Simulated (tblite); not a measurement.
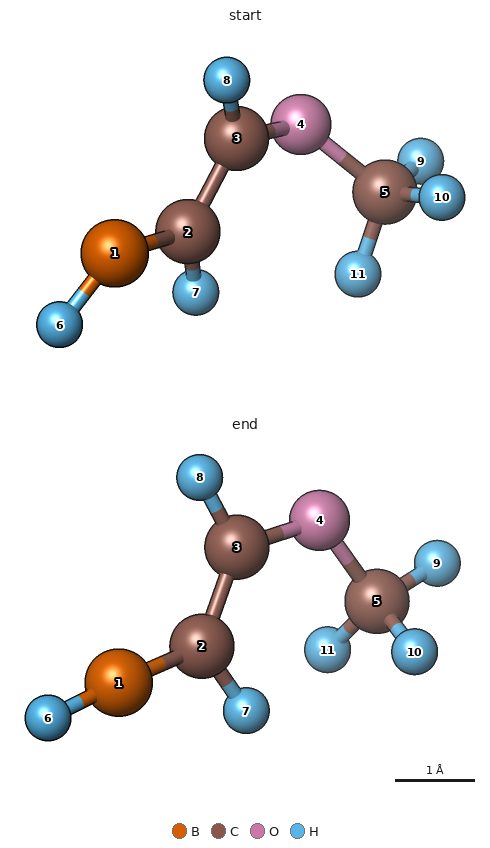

The structure of C₃H₆BO (multiplicity 2) before (top) and after (bottom) a relaxation, at one scale.

Style: ball-and-stick. Shown from a free direction.

Method: GFN2-xTB geometry optimisation, gas phase in tblite. 

Q: Summarise the run.

A: H7 moves most after the best rigid fit: 0.79 Å. Largest moves by element: H 0.79 Å, O 0.38 Å, B 0.35 Å, C 0.24 Å. Near-neighbour distances that change, for instance: B1–C2 1.567 → 1.433 Å, C2–C3 1.345 → 1.378 Å, C5–H9 1.119 → 1.089 Å, C3–O4 1.400 → 1.373 Å. Among the angles between lasting bonds that change: C2–B1–H6 124.7° → 172.0°, O4–C3–H8 123.2° → 109.9°, B1–C2–C3 120.0° → 132.4°. Among other motions, groups turn about C3–O4 by about 60°. The energy falls by 84.1 kJ/mol in 69 geometry steps. The run took 0.17 s on 1 thread of Arm Neoverse V2 (shared host).
